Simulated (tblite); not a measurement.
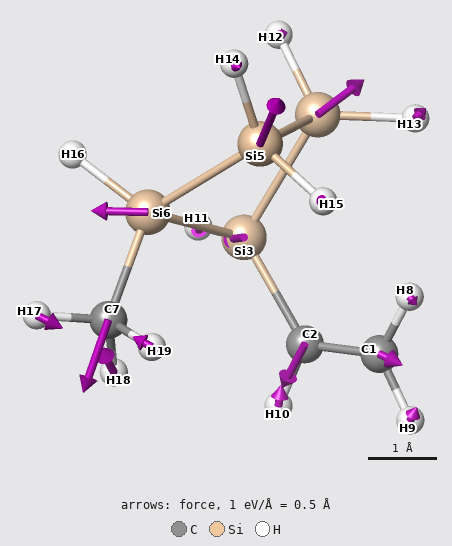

Starting geometry of C3H12Si4 with the computed forces as purple arrows. A ball-and-stick model, seen at a tilt.

The calculation used tblite, GFN2-xTB geometry optimisation, gas phase. 

> What follows when this structure is relaxed?

It isn't relaxed: the largest force vector, on a Si atom, is 2.82 eV/Å. The final displacements have little in common with the starting forces (cosine between the two patterns 0.12). The largest move after the best rigid fit is that of an H atom, 1.35 Å. By element the largest moves are H 1.35 Å, Si 0.62 Å, C 0.47 Å. Some distances before and after: Si–Si 2.213 → 2.366 Å, Si–Si 2.250 → 2.381 Å, Si–Si 2.226 → 2.355 Å, C–Si 1.837 → 1.906 Å. Bond angles that change, for instance: H–Si–H 114.3° → 102.6°, C–Si–H 114.9° → 104.0°, H–Si–H 112.0° → 102.4°. Among other motions, torsion angles change about C–Si by about 45°, Si–Si by about 30°, Si–Si by about 25°. Over 139 geometry steps the energy falls by 25.5 kcal/mol.

The GFN2-xTB geometry optimisation behind this (19 atoms in its input) took 1.5 s of wall time on one thread of Arm Neoverse V1, with a peak memory of 0.17 GiB. The host was shared, so the time is rough.
